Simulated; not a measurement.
# Simulated STM of Ag(110)-(2x1)-S, hollow site, part 2 of 3

What would an STM show on Ag(110)-(2x1)-S, hollow site at several biases?

Plane-wave DFT, PBE-D3(BJ), built-in PAW (the session's first sound run).

So far, work function, upper face (eV): step 2 (relaxing the slab) 5.31.

## Step 3: Band densities for the images

This step: plane-wave DFT, PBE-D3(BJ), built-in PAW; Tersoff-Hamann images.

In the Tersoff-Hamann model the current follows the density of the states between the Fermi level and the bias, at the tip's place. That density is a faint tail, so the mesh is dense, empty bands are added and converged tightly, and narrow windows give the spectrum.

input.yaml reads:

```yaml
crystal:
  lattice:
    - [4.09, 0.0, 0.0]
    - [0.0, 5.7841334701, 0.0]
    - [0.0, 0.0, 23.2841334701]
  atoms:
    - { symbol: Ag, position: [0.0, 0.0, 0.3650554577] }
    - { symbol: Ag, position: [0.0, 0.5, 0.3650554577] }
    - { symbol: Ag, position: [0.5, 0.25, 0.4271592662] }
    - { symbol: Ag, position: [0.5, 0.75, 0.4271592662] }
    - { symbol: Ag, position: [0.0, -0.0043413199, 0.4899995744] }
    - { symbol: Ag, position: [0.0, 0.5043413199, 0.4899995744] }
    - { symbol: Ag, position: [0.5, 0.25, 0.5471019073] }
    - { symbol: Ag, position: [0.5, 0.75, 0.5547690555] }
    - { symbol: Ag, position: [0.0, -0.0031383144, 0.6161783811] }
    - { symbol: Ag, position: [0.0, 0.5031383144, 0.6161783811] }
    - { symbol: S, position: [0.5, 0.25, 0.6541886394] }
kpoints:
  mp_grid: { grid: [14, 10, 1] }
hamiltonian:
  xc: pbe
  dispersion: d3bj
scf:
  occupations: { method: fermi_dirac, width: 0.05 }
  convergence: { dr2_threshold: 1.0e-09 }
  n_extra_bands: 23
efield:
  axis: 3
  dipole_correction: true
  ramp_position: 0.97
  ramp_width: 0.06
output:
  band_densities:
    - { e_range: [-0.05, 0] }
    - { e_range: [-0.4, 0] }
    - { e_range: [-1.2, 0] }
    - { e_range: [0, 0.05] }
    - { e_range: [0, 0.4] }
    - { e_range: [0, 1.2] }
    - { e_range: [-2.0, -1.8] }
    - { e_range: [-1.8, -1.6] }
    - { e_range: [-1.6, -1.4] }
    - { e_range: [-1.4, -1.2] }
    - { e_range: [-1.2, -1.0] }
    - { e_range: [-1.0, -0.8] }
    - { e_range: [-0.8, -0.6] }
    - { e_range: [-0.6, -0.4] }
    - { e_range: [-0.4, -0.2] }
    - { e_range: [-0.2, 0.0] }
    - { e_range: [0.0, 0.2] }
    - { e_range: [0.2, 0.4] }
    - { e_range: [0.4, 0.6] }
    - { e_range: [0.6, 0.8] }
    - { e_range: [0.8, 1.0] }
    - { e_range: [1.0, 1.2] }
    - { e_range: [1.2, 1.4] }
    - { e_range: [1.4, 1.6] }
    - { e_range: [1.6, 1.8] }
    - { e_range: [1.8, 2.0] }
  band_residual_tolerance: 0.0001
  dos: { projected: true, e_range: [-5, 4] }
  write_potential: true
  write_density: true
  volumetric_format: npy
```

Run with:

```bash
$ dft run input.yaml --threads 4 --pin off --max-ram 6144MiB --backend cpu --events-out ev --progress --plain --runs-dir out
```

Numbers of over 12 decimals in the logs are rounded to 6 here.

Log:

```text
[...]
Crystal: 11 atoms, lattice volume = 550.835 Å³
Basis set: ecut = 420 eV, 10779 PW (Γ)
Bands: 121, of which v1, the nominal top of the filled ones, is band 98 counted from 1 (97 counted from 0)
Symmetry: 4 space group operations
[...]
k-points: 48 of 140
[...]
SCF iter   1: F=—  HF=-76810.099073 eV  |F-HF|=—  |Δ(HF+E_count)|=         —  Δρ=1.77e-3  dr2=2.21e-1  ethr=1.77e-3  p=-0.192 e·Å  D=-6.29e-2 V/Å  ΔV_dip=1.47 eV  dr2_dipole=9.82e-2  V_vac-E_F(+/−)=5.43/3.96 eV  ⟨swp⟩=6.9  Hψ=24265  notcnv=0  defer=402
[...]
SCF iter  10: F=-76810.100161 eV  HF=-76810.100161 eV  |F-HF|=7.86e-10  |Δ(HF+E_count)|=   2.40e-9  Δρ=2.15e-7  dr2=2.71e-10  ethr=1.00e-12  p=-0.151 e·Å  D=-4.96e-2 V/Å  ΔV_dip=1.16 eV  dr2_dipole=1.74e-11  V_vac-E_F(+/−)=5.32/4.17 eV  ⟨swp⟩=20.9  Hψ=28702  notcnv=0
SCF 1 converged in 10 iterations: F = -76810.100161 eV  dr2 = 2.71e-10
[...]
WARN: The output density's exchange-correlation potential varies sharply where the density is thin. Do not read a vacuum level from v_tot or v_xc, or from such a field of the output density. On a cell that repeats whose density bears no net charge and no dipole along the vacuum's axis use v_es (v_loc + v_h of the components); under efield.dipole_correction with no amplitude use v_es + v_field, which holds any externa [...]
SCF converged after 10 iterations
Free energy (F): -76810.100161 eV
[...]
Internal energy: -76810.079575 eV  (E = F + TS)
E sigma→0 (E₀):  -76810.089868 eV
Entropy (-TS):   -0.020586 eV (-1.871 meV/atom)
Fermi energy:    2.489730 eV
Dipole field:    D = -0.049628 V/Å  (p = -0.151072 e·Å, saw-weighted, corrected)
Work function:   Φ+ = 5.3238 eV   Φ− = 4.1682 eV
[...]
--- Band table (eV; the first three rows and the last of 48) ---
  k-point 0: bands = [... 94 lower, 1.2125, 1.6848, 1.8648, 2.4366, 2.4776, 3.5027, 3.6601, 3.9532, ... 19 higher]
  k-point 1: bands = [... 94 lower, 1.1060, 1.4903, 1.8817, 1.9156, 2.9733, 3.4564, 3.7593, 4.4295, ... 19 higher]
  k-point 2: bands = [... 94 lower, 0.7618, 1.1089, 1.8845, 2.0388, 2.5984, 3.9217, 4.4405, 4.7451, ... 19 higher]
  k-point 47: bands = [... 94 lower, 0.8925, 1.3129, 1.5868, 1.6588, 2.0713, 3.1013, 3.6671, 3.8688, ... 19 higher]
--- Band densities, each state counted as filled ---
  window                                       electrons  max residual (eV)  cut levels
  e_range: [-0.05, 0]                           0.214286             3.1e-6           0
  e_range: [-0.4, 0]                            1.242857             3.1e-6           0
  e_range: [-1.2, 0]                            4.614286             3.1e-6           0
  e_range: [0, 0.05]                            0.142857             3.7e-6           0
  e_range: [0, 0.4]                             1.128571             2.8e-5           0
  e_range: [0, 1.2]                             3.342857             4.9e-5           0
  e_range: [-2, -1.8]                           0.228571             1.2e-6           0
  e_range: [-1.8, -1.6]                         0.928571             1.0e-6           0
  e_range: [-1.6, -1.4]                         1.114286             1.1e-6           0
  e_range: [-1.4, -1.2]                         1.128571             1.2e-6           0
  e_range: [-1.2, -1]                           1.042857             1.1e-6           0
  e_range: [-1, -0.8]                           0.828571             1.1e-6           0
  e_range: [-0.8, -0.6]                         0.785714             1.3e-6           0
  e_range: [-0.6, -0.4]                         0.714286             1.4e-6           0
  e_range: [-0.4, -0.2]                         0.542857             1.2e-6           0
  e_range: [-0.2, 0]                            0.700000             3.1e-6           0
  e_range: [0, 0.2]                             0.314286             2.2e-5           0
  e_range: [0.2, 0.4]                           0.814286             2.8e-5           0
  e_range: [0.4, 0.6]                           0.771429             3.2e-5           0
  e_range: [0.6, 0.8]                           0.314286             4.9e-5           0
  e_range: [0.8, 1]                             0.485714             4.1e-5           0
  e_range: [1, 1.2]                             0.642857             4.3e-5           0
  e_range: [1.2, 1.4]                           0.757143             4.5e-5           0
  e_range: [1.4, 1.6]                           0.714286             3.3e-5           0
  e_range: [1.6, 1.8]                           0.785714             1.5e-5           0
  e_range: [1.8, 2]                             0.971429             3.3e-5           0
```

Elapsed: 2.4 min, on 4 threads of Arm Neoverse V1, shared host; peak memory 3.6 GiB; 9.5 min of CPU time.

This step gave:

```
energy at zero smearing        : -76810.0899 eV
work function, upper face      : 5.324 eV
work function, lower face      : 4.168 eV
dipole along the normal        : -0.1511 e·Å
decay constant at -0.05 V      : 1.335 Å⁻¹
decay constant at -0.4 V       : 1.302 Å⁻¹
decay constant at -1.2 V       : 1.343 Å⁻¹
decay constant at +0.05 V      : 1.232 Å⁻¹
decay constant at +0.4 V       : 1.206 Å⁻¹
decay constant at +1.2 V       : 1.192 Å⁻¹
step between the vacuum levels : 1.156 eV
```

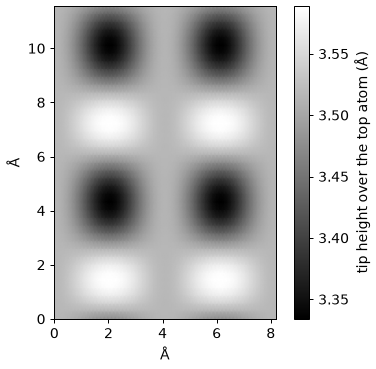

Tip height over the top atom over a1 and a2. Constant current at the density 4.600e-07 e/Å^3, sample bias +0.05 V. The cell is repeated, with its origin at the lower left corner.

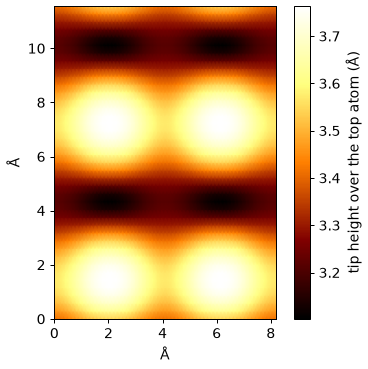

Tip height over the top atom over a1 and a2. Constant current at the density 5.758e-06 e/Å^3, sample bias +0.4 V. The cell is repeated, with its origin at the lower left corner.

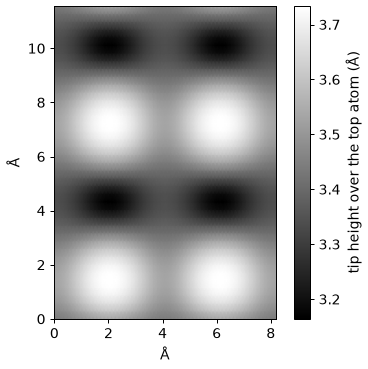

Tip height over the top atom over a1 and a2. Constant current at the density 1.420e-05 e/Å^3, sample bias +1.2 V. The cell is repeated, with its origin at the lower left corner.

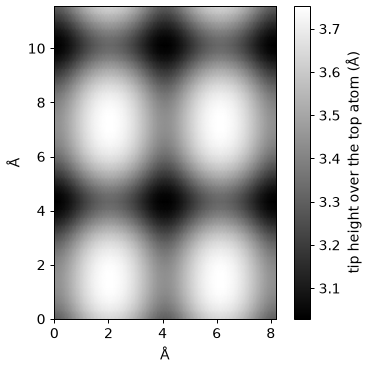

Tip height over the top atom over a1 and a2. Constant current at the density 2.173e-07 e/Å^3, sample bias -0.05 V. The cell is repeated, with its origin at the lower left corner.

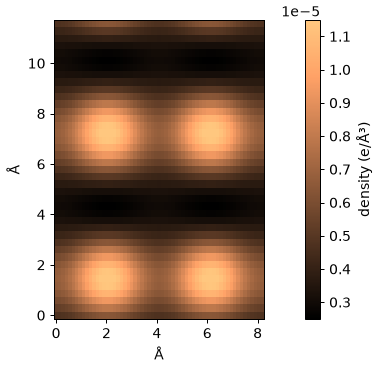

Density over a1 and a2. Constant height 3.5 Å over the top atom, sample bias +0.4 V. The cell is repeated, with its origin at the lower left corner.

Local density of states 4 A over the top atom against energy, zero at the Fermi level; values in e/(Å³ eV):

| energy (eV) | mean over the cell | over S (atom 11) | over Ag (atom 9) |
| --- | --- | --- | --- |
| -1.90 | 2.1e-7 | 2.9e-7 | 1.6e-7 |
| -1.70 | 1.7e-6 | 3.7e-6 | 1.2e-6 |
| -1.50 | 3.4e-6 | 6.5e-6 | 2.7e-6 |
| -1.30 | 3.4e-6 | 8.8e-6 | 2.1e-6 |
| -1.10 | 4.7e-6 | 1.3e-5 | 2.5e-6 |
| -0.90 | 3.4e-6 | 8.3e-6 | 2.4e-6 |
| -0.70 | 4.0e-6 | 7.4e-6 | 3.4e-6 |
| -0.50 | 3.0e-6 | 6.0e-6 | 2.3e-6 |
| -0.30 | 1.9e-6 | 3.8e-6 | 1.5e-6 |
| -0.10 | 1.8e-6 | 3.9e-6 | 1.2e-6 |
| -0.03 | 1.1e-6 | 2.2e-6 | 7.4e-7 |
| 0.03 | 2.7e-6 | 3.2e-6 | 2.8e-6 |
| 0.10 | 4.2e-6 | 7.0e-6 | 3.8e-6 |
| 0.30 | 4.4e-6 | 8.8e-6 | 3.7e-6 |
| 0.50 | 4.9e-6 | 8.4e-6 | 4.3e-6 |
| 0.70 | 1.7e-6 | 2.9e-6 | 1.5e-6 |
| 0.90 | 2.8e-6 | 3.9e-6 | 2.8e-6 |
| 1.10 | 3.6e-6 | 5.3e-6 | 3.4e-6 |
| 1.30 | 2.6e-6 | 2.4e-6 | 3.0e-6 |
| 1.50 | 9.5e-6 | 1.4e-5 | 9.0e-6 |
| 1.70 | 1.3e-5 | 2.5e-5 | 1.1e-5 |
| 1.90 | 1.8e-5 | 2.3e-5 | 1.9e-5 |

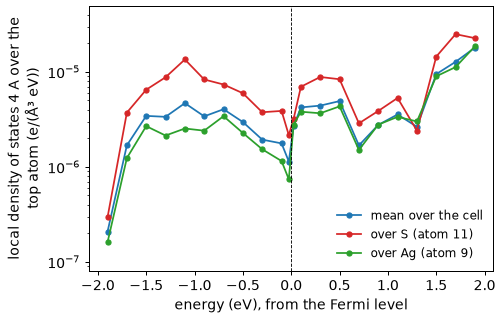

Local density of states 4 A over the top atom, plotted against energy.

States from -1.2 to 0 eV. Table of planar mean of the window's density by height over the top atom:

| height over the top atom (Å) | planar mean of the window's density (e/Å³) |
| --- | --- |
| 1.50 | 0.00308 |
| 1.75 | 0.00158 |
| 2.00 | 8.1e-4 |
| 2.25 | 4.1e-4 |
| 2.50 | 2.1e-4 |
| 2.75 | 1.1e-4 |
| 3.00 | 5.5e-5 |
| 3.25 | 2.8e-5 |
| 3.50 | 1.4e-5 |
| 3.75 | 7.4e-6 |
| 4.00 | 3.8e-6 |
| 4.25 | 1.9e-6 |
| 4.50 | 9.8e-7 |
| 4.75 | 5.0e-7 |
| 5.00 | 2.6e-7 |
| 5.25 | 1.3e-7 |
| 5.50 | 6.9e-8 |
| 5.75 | 3.5e-8 |
| 6.00 | 1.8e-8 |
| 6.25 | 9.6e-9 |
| 6.50 | 5.0e-9 |
| 6.75 | 2.6e-9 |

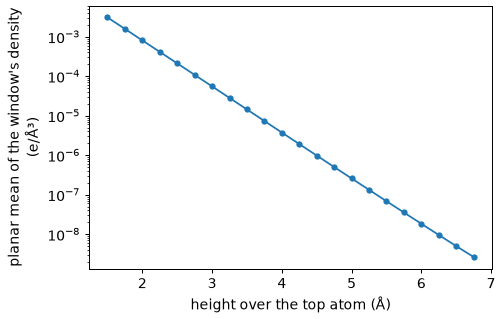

Planar mean of the window's density against height over the top atom.

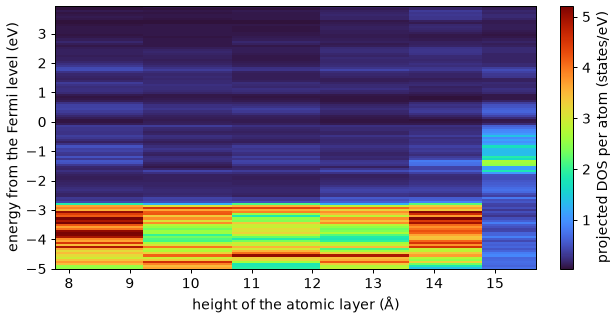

Projected DOS per atom over height of the atomic layer and energy from the Fermi level. Layers: Ag2 Ag2 Ag2 Ag2 Ag2 S from below.

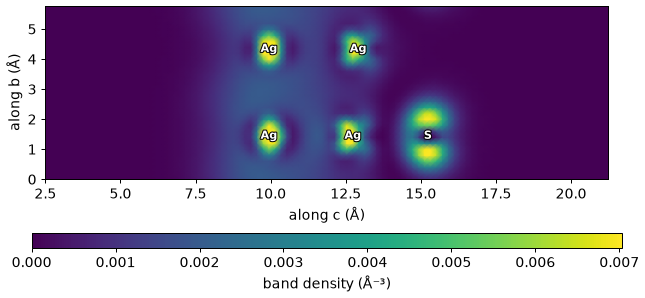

Band density in the cb plane at fractional x = 0.500, with atoms of Ag and S within 0.2 Å of it. The far vacuum is left out of the map.

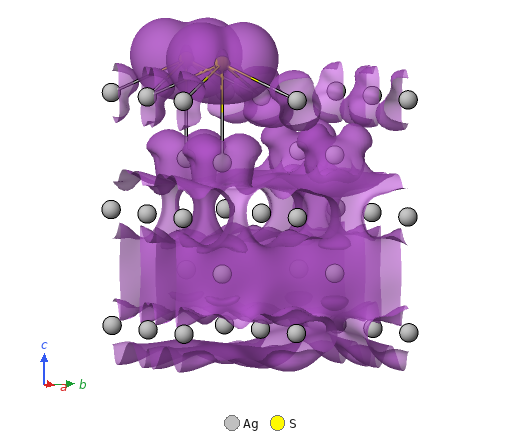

Surface of band density = 9.2e-4 Å⁻³, which holds about 70 % of the integral of its size. 2×1×1 cells are drawn. Bonds to atoms that aren't drawn are left out.

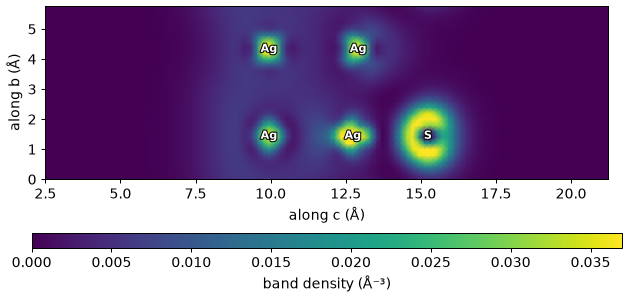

Band density in the cb plane at fractional x = 0.500, with atoms of Ag and S within 0.2 Å of it. The far vacuum is left out of the map.

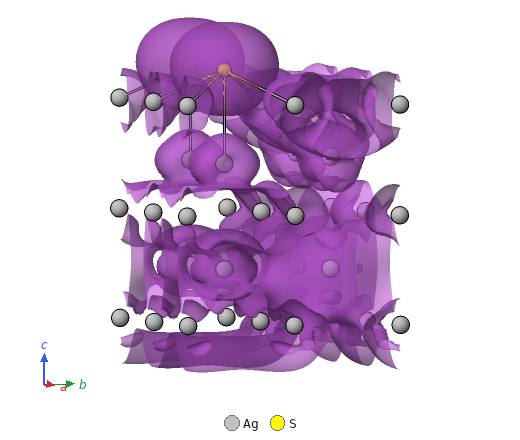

Surface of band density = 0.0046 Å⁻³, which holds about 70 % of the integral of its size. 2×1×1 cells are drawn. Bonds to atoms that aren't drawn are left out.

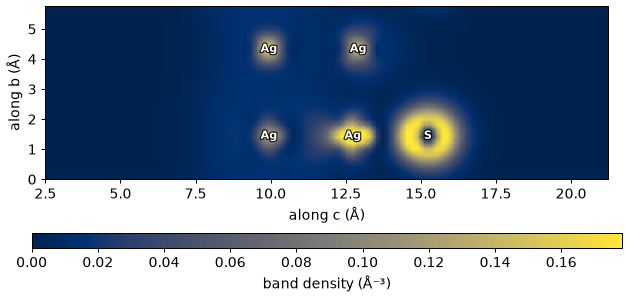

Band density in the cb plane at fractional x = 0.500, with atoms of Ag and S within 0.2 Å of it. The far vacuum is left out of the map.

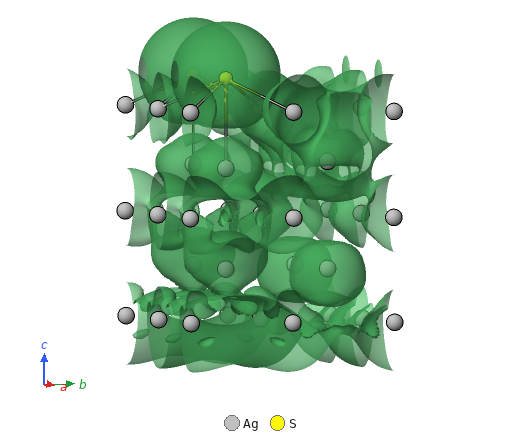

Surface of band density = 0.015 Å⁻³, which holds about 70 % of the integral of its size. 2×1×1 cells are drawn. Bonds to atoms that aren't drawn are left out.

By hand: a state at energy E under a flat barrier decays with κ = 0.512 √(barrier in eV) Å⁻¹. For the window at +0.05 V the mean barrier is 5.32 − (+0.03) = 5.30 eV, so κ = 1.18 Å⁻¹ for states at the zone centre; the fit gives 1.23 Å⁻¹. It is larger, as for states with momentum along the surface, which decay faster.

Over the biases and setpoints the corrugation runs from 0.26 to 0.82 Å.

## Step 4: Another functional: hamiltonian.xc = "lda"

This step: plane-wave DFT, LDA, built-in PAW; Tersoff-Hamann images, but for the change named below.

The geometry is kept and the functional is LDA; other changes against the main runs: but for the change named below files and no dispersion term, which doesn't act on the electrons.

input.yaml, the sections that differ from step 3:

```yaml
hamiltonian:
  xc: lda
output:
  band_densities: [{ e_range: [-0.4, 0] }, { e_range: [0, 0.4] }]
  write_potential: true
  write_density: true
  volumetric_format: npy
# crystal, kpoints, scf, efield: as in step 3
```

Log:

```text
[...]
Crystal: 11 atoms, lattice volume = 550.835 Å³
Basis set: ecut = 420 eV, 10779 PW (Γ)
Bands: 121, of which v1, the nominal top of the filled ones, is band 98 counted from 1 (97 counted from 0)
Symmetry: 4 space group operations
[...]
k-points: 48 of 140
[...]
SCF iter   1: F=—  HF=-75447.732517 eV  |F-HF|=—  |Δ(HF+E_count)|=         —  Δρ=7.86e-3  dr2=1.00e0  ethr=1.77e-3  p=-0.192 e·Å  D=-6.29e-2 V/Å  ΔV_dip=1.47 eV  dr2_dipole=3.37e-1  V_vac-E_F(+/−)=5.77/4.30 eV  ⟨swp⟩=7.3  Hψ=24693  notcnv=0  defer=403
[...]
SCF iter  10: F=-75447.626179 eV  HF=-75447.626179 eV  |F-HF|=1.37e-9  |Δ(HF+E_count)|=   5.27e-9  Δρ=2.92e-7  dr2=5.64e-10  ethr=1.00e-12  p=-0.138 e·Å  D=-4.54e-2 V/Å  ΔV_dip=1.06 eV  dr2_dipole=1.94e-11  V_vac-E_F(+/−)=5.64/4.58 eV  ⟨swp⟩=16.9  Hψ=26859  notcnv=0
SCF 1 converged in 10 iterations: F = -75447.626179 eV  dr2 = 5.64e-10
[...]
SCF converged after 10 iterations
Free energy (F): -75447.626179 eV
[...]
Internal energy: -75447.604679 eV  (E = F + TS)
E sigma→0 (E₀):  -75447.615429 eV
Entropy (-TS):   -0.021500 eV (-1.955 meV/atom)
Fermi energy:    2.099962 eV
Dipole field:    D = -0.045435 V/Å  (p = -0.138309 e·Å, saw-weighted, corrected)
Work function:   Φ+ = 5.6428 eV   Φ− = 4.5849 eV
[...]
--- Band table (eV; the first three rows and the last of 48) ---
  k-point 0: bands = [... 94 lower, 0.8714, 1.2793, 1.5158, 2.0500, 2.0855, 3.0818, 3.2704, 3.5414, ... 19 higher]
  k-point 1: bands = [... 94 lower, 0.7474, 1.1169, 1.4859, 1.5681, 2.5548, 3.0604, 3.3643, 4.0211, ... 19 higher]
  k-point 2: bands = [... 94 lower, 0.3871, 0.7483, 1.4951, 1.6947, 2.1902, 3.5236, 4.0282, 4.3413, ... 19 higher]
  k-point 47: bands = [... 94 lower, 0.5383, 0.9419, 1.2277, 1.2954, 1.6650, 2.7059, 3.2804, 3.4828, ... 19 higher]
--- Band densities, each state counted as filled ---
  window                                       electrons  max residual (eV)  cut levels
  e_range: [-0.4, 0]                            1.157143             4.8e-6           0
  e_range: [0, 0.4]                             1.271429             3.5e-5           0
```

It took 2.3 min on 4 threads; peak memory 3.6 GiB.

Numbers from this step:

* energy at zero smearing: -75447.6154 eV
* work function, upper face: 5.643 eV
* work function, lower face: 4.585 eV
* dipole along the normal: -0.1383 e·Å
* decay constant at -0.4 V: 1.361 Å⁻¹
* decay constant at +0.4 V: 1.244 Å⁻¹
* step between the vacuum levels: 1.058 eV

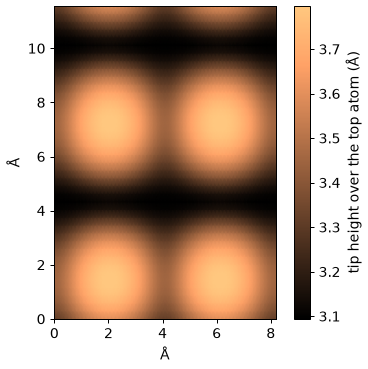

Tip height over the top atom over a1 and a2. Constant current at the density 1.938e-06 e/Å^3, sample bias -0.4 V. The cell is repeated, with its origin at the lower left corner.

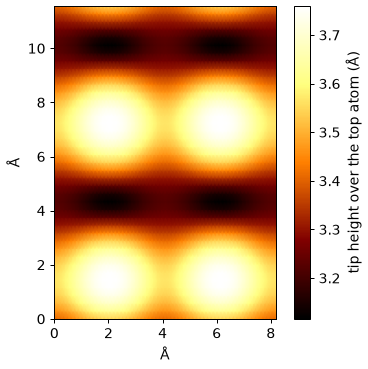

Tip height over the top atom over a1 and a2. Constant current at the density 5.620e-06 e/Å^3, sample bias +0.4 V. The cell is repeated, with its origin at the lower left corner.

The work function comes to 5.64 eV, +0.32 eV from the first level.

[end of part 2 of 3]

[Logs are printed without paths, hosts, clocks, repeated set-up lines and the standing remarks that a program may print on its own settings, such as how far it seeks lower states.]

[Hosts, paths, dates, database ids (printed as entryN), source tags and the programs' standing remarks are cut or masked in the printed files.]
